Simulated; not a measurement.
# Calculations on SiH3TeF

### Relaxation

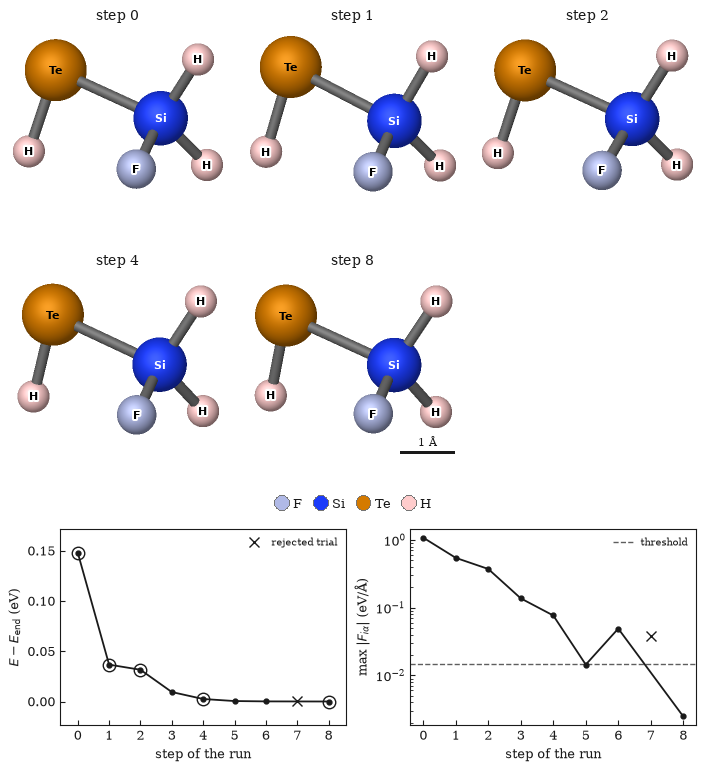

Frames of a relaxation of SiH₃TeF, marked on the history of the run. Style: ball-and-stick. Shown at a tilt.

The run was meant to prepare an end point of a later path (torsion) calculation, from a guessed geometry; whether the relaxed structure still is that end point isn't judged here.

Level of theory: RKS revPBE-D4/def2-SVP. Settings: no spin polarisation; force threshold 0.015 eV/Å; at most 40 steps.

> Describe the path.

Over 7 accepted moves (8 points after the start) the energy falls by 0.148 eV. Largest force component: 1.1 eV/Å at the start, 0.0025 eV/Å at the end. The line search rejected the trial step at point 7 of the run, counted from 0. The forces were under the threshold at step 5 (counted from 0), but the run went on from there. The largest move after the best rigid fit is that of an H atom, 0.25 Å. Largest moves by element: H 0.25 Å, F 0.18 Å, Te 0.15 Å, Si 0.09 Å. Among the contacts that change: H–Si 1.448 → 1.500 Å, H–Te 1.643 → 1.683 Å, Si–Te 2.472 → 2.508 Å, F–Si 1.613 → 1.646 Å. Bond angles that change, for instance: Te–Si–H 115.6° → 110.3°, F–Si–H 102.5° → 107.2°, F–Si–H 104.6° → 108.3°. From step 0 to 1: the F atom moves most (0.12 Å), energy −0.111 eV. From step 1 to 2: the F atom moves most (0.12 Å), energy −0.005 eV. From step 2 to 4: an H atom moves most (0.13 Å), energy −0.029 eV. From step 4 to 8: an H atom moves most (0.09 Å), energy −0.002 eV.

### Relaxation

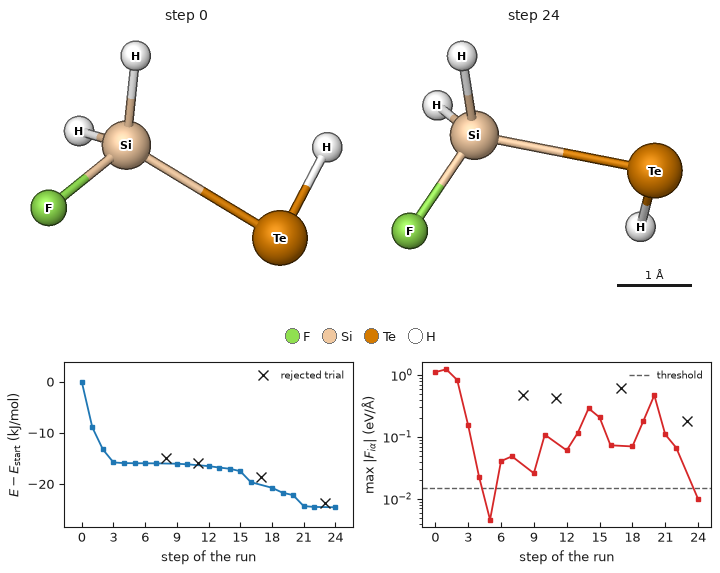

First and last geometry of a relaxation of SiH3TeF, with the history of the run. Style: ball-and-stick. Shown at a tilt.

The run was meant to prepare an end point of a later path (torsion) calculation, from a guessed geometry; whether the relaxed structure still is that end point isn't judged here.

All numbers below come from an electronic-structure code, RKS revPBE-D4/def2-SVP.

Input file:
```yaml
crystal:
  periodic: [false, false, false]
  atoms:
    - { symbol: F, position_ang: [-1.72579, 0.12276, 0.23337] }
    - { symbol: Si, position_ang: [-0.32162, -0.09859, -0.5289] }
    - { symbol: Te, position_ang: [1.47309, -0.6877, 1.06602] }
    - { symbol: H, position_ang: [-0.55651, -1.2282, -1.40376] }
    - { symbol: H, position_ang: [-0.14625, 1.15798, -1.23314] }
    - { symbol: H, position_ang: [2.56895, -0.79835, -0.15316] }
basis:
  gaussian: { orbitals: def2-SVP }
hamiltonian:
  xc: revpbe
  dispersion: d4
relax:
  f_tol: 0.015
  max_steps: 40
```

Run as
```bash
dft run input.yaml --threads 1 --pin off --max-ram 2048MiB --backend cpu --events-out ev --progress --plain --runs-dir out
```

Did the run converge, and what did it change?

It converged. Over 20 accepted moves (24 points after the start) the energy falls by 24.5 kJ/mol. Largest force component: 1.1 eV/Å at the start, 0.0099 eV/Å at the end. The line search rejected the trial steps at points 8, 11, 17, 23 of the run, counted from 0. The forces were under the threshold at step 5 (counted from 0), but the run went on from there. The largest move after the best rigid fit is that of H6, 1.22 Å. By element the largest moves are H 1.22 Å, Te 1.04 Å, F 0.50 Å, Si 0.15 Å. Some distances before and after: Si2–H4 1.448 → 1.500 Å, Te3–H6 1.643 → 1.683 Å, Si2–Te3 2.472 → 2.509 Å, F1–Si2 1.613 → 1.646 Å. Among the angles between lasting bonds that change: Te3–Si2–H5 115.6° → 106.0°, F1–Si2–H5 102.5° → 108.2°, F1–Si2–H4 104.6° → 107.2°. Among other motions, groups turn about Si2–Te3 by about 100°.

### Path

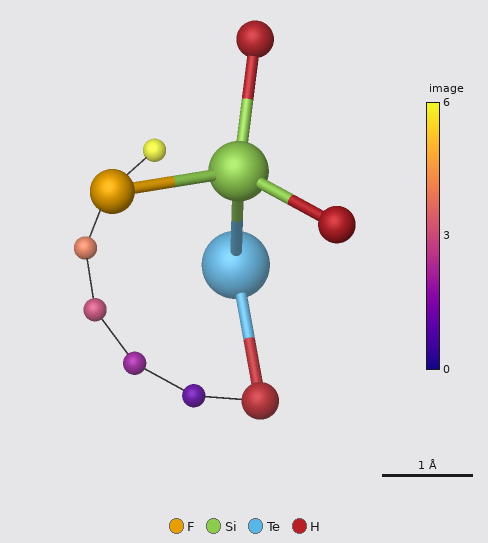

A search for the minimum-energy path of SiH₃TeF by the nudged elastic band. Images are numbered from 0 (start) to 6 (end). The start is drawn whole; smaller spheres mark the moving atoms (H) in the later images, joined by lines and coloured by the number of the image. The picture is a ball-and-stick view, seen from a free direction.

All numbers below come from RKS revPBE-D4/def2-SVP.

The input:
```yaml
crystal:
  periodic: [false, false, false]
  atoms:
    - { symbol: F, position_ang: [-1.887159, 0.04587, 0.210999] }
    - { symbol: Si, position_ang: [-0.404126, -0.108997, -0.486156] }
    - { symbol: Te, position_ang: [1.373289, -0.751561, 1.162758] }
    - { symbol: H, position_ang: [-0.466247, -1.227841, -1.483716] }
    - { symbol: H, position_ang: [-0.072161, 1.207878, -1.121755] }
    - { symbol: H, position_ang: [1.456413, 0.834641, 1.71788] }
basis:
  gaussian: { orbitals: def2-SVP }
hamiltonian:
  xc: revpbe
  dispersion: d4
neb:
  order_check: false
  images: 5
  f_tol: 0.05
  max_iterations: 60
  initial_path: idpp
  final_atoms:
    - { symbol: F, position_ang: [-1.88350587, 0.18809656, 0.19886421] }
    - { symbol: Si, position_ang: [-0.3931444, 0.10858546, -0.49499479] }
    - { symbol: Te, position_ang: [1.44817638, 0.70215093, 1.10307781] }
    - { symbol: H, position_ang: [-0.21173582, -1.29254367, -0.99816762] }
    - { symbol: H, position_ang: [-0.33187215, 1.12746756, -1.59469757] }
    - { symbol: H, position_ang: [1.37209086, -0.83376683, 1.78592796] }
```

Command:
```bash
dft run input.yaml --threads 1 --pin off --max-ram 2048MiB --backend cpu --events-out ev --progress --plain --runs-dir out
```

> Describe the path and its energy.

The motion is a rotation about the Si–Te bond by about 155°. No bond forms or breaks between the ends. Among the angles between lasting bonds that change up to the highest image: Te–Si–H 106.0° → 111.2°, F–Si–Te 112.6° → 107.5°. The barrier is about 2.65 kcal/mol in both directions, with image 3 at the top; the ends have the same energy. The band converged in 7 iterations. The largest component of the band force went from 1.4 to 0.015 eV/Å. The climbing image converged on the top of the path. Its vibrational analysis gives one imaginary mode (188i cm⁻¹), as a transition state must have.

Cost: 71 s on 1 thread of Arm Neoverse V2, on a shared host, peak memory 0.13 GiB.
